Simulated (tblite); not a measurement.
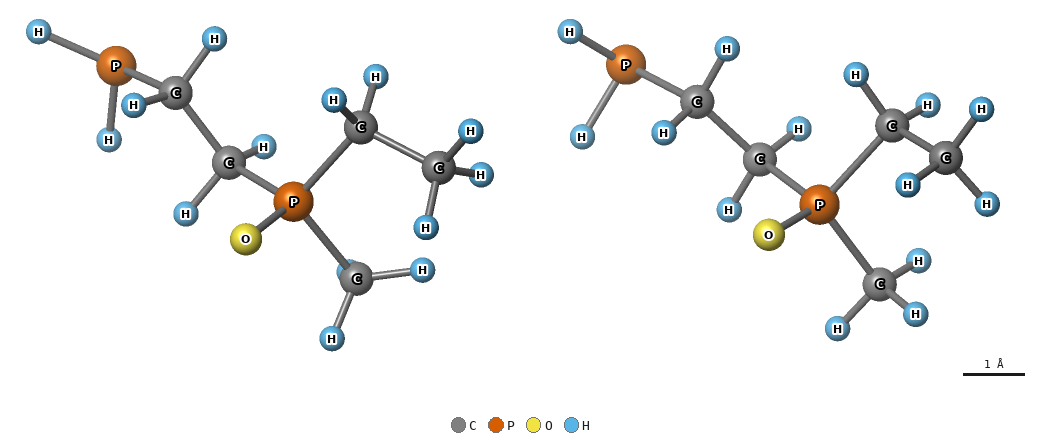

Two geometries of C$_{5}$H$_{14}$OP$_{2}$, drawn at one scale. One is the start of a relaxation, the other its converged end. A ball-and-stick model, seen from a free direction.

All numbers below come from GFN2-xTB geometry optimisation, gas phase (tblite 0.8.0). 

Q: Which of the two is the end point?

A: The right one is the relaxed one. The largest move after the best rigid fit is that of an H atom, 1.16 Å. Largest moves by element: H 1.16 Å, C 0.43 Å, P 0.22 Å, O 0.21 Å. Some distances before and after: C–P 1.779 → 1.846 Å, H–P 1.456 → 1.394 Å, O–P 1.508 → 1.468 Å, C–H 1.133 → 1.095 Å. Among the angles between lasting bonds that change: H–P–H 111.3° → 92.2°, C–P–H 114.0° → 95.3°, C–P–H 106.8° → 95.4°. Groups turn about C–P by about 50°, C–P by about 30°. Over 158 geometry steps the energy falls by 136.5 kJ/mol.
